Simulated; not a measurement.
System: Eu, space group P6_3/mmc (No. 194), 2 atoms in the cell, hcp type.

```
Eu
1.0
     3.89956    0.00000    0.00000
    -1.94978    3.37712    0.00000
     0.00000    0.00000    6.29726
Eu
2
Direct
  0.33333 0.66667 0.75000
  0.66667 0.33333 0.25000
```

Method: DFT PBE, spin-orbit coupling, plane waves, PAW, 12×12×8 k mesh, 600 eV cutoff, Gaussian smearing of 0.05 eV.

How will the Eu f shell be filled?

Counting eigenvalues over 0.6 as filled, Eu has 7 filled f states (f⁷); the eigenvalues sum to 6.8.

The run is magnetic, with a net spin moment of 15.0 μB a cell, so time reversal doesn't pair the spinor levels. Open shells can settle in several states, and this one need not be the lowest.

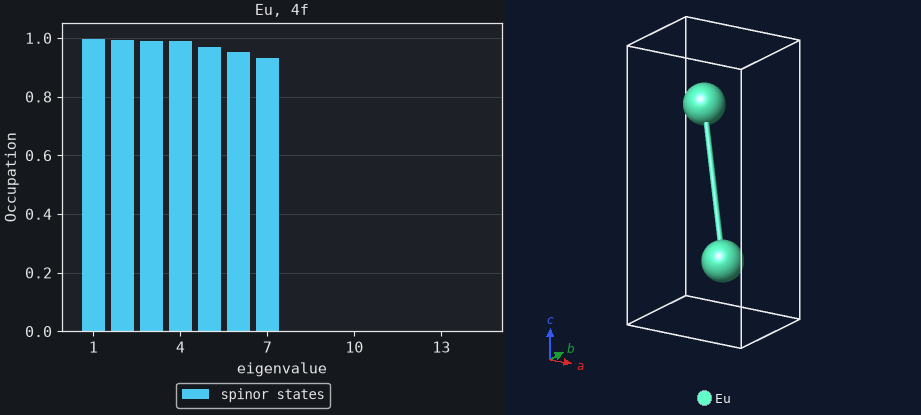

Eigenvalues of the local occupation matrix of the f shell (Löwdin-orthogonalised atomic projectors). The structure is drawn too.

Run time: the run behind this (2 atoms in its input, 3 SCF iterations) took 5.7 min of wall time on 4 threads (processor not recorded). The program was a development build.
